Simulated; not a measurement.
# 2H-GdCl₂ monolayer: how its atoms lie

2H-GdCl₂ monolayer; a = 3.743 Å in the plane. The picture shows the structure after relaxing cell and atoms with r²SCAN with D4 dispersion.

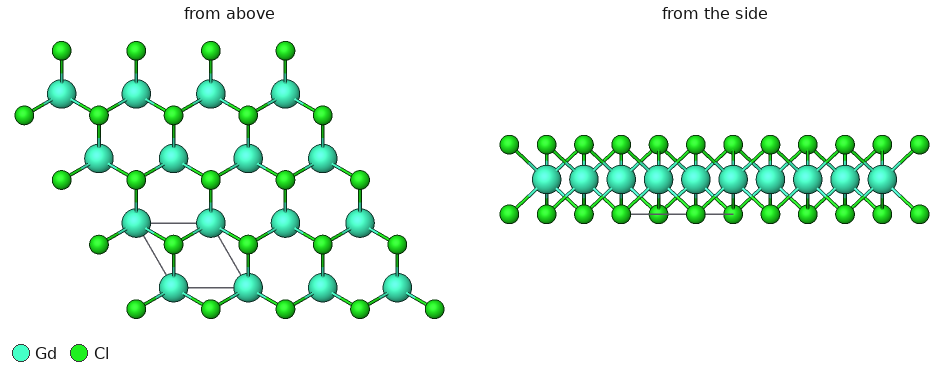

From bottom to top the planes hold Cl, Gd, Cl, and the layer measures 3.50 Å from the lowest to the highest nuclei. Each Gd has six Cl neighbours, 2.78 Å away, at the corners of a trigonal prism. Seen from above, the lower neighbours of Gd hide right under the upper ones, as in any trigonal prism that stands upright.

The run (cell relaxation, r2SCAN-D4, spin-polarised, GdCl2, 3 atoms, k-mesh 12×12×1, cutoff 500 eV) took 2.2 min on 4 threads of Intel Xeon Platinum 8375C at 2.90GHz (Ice Lake), shared host.
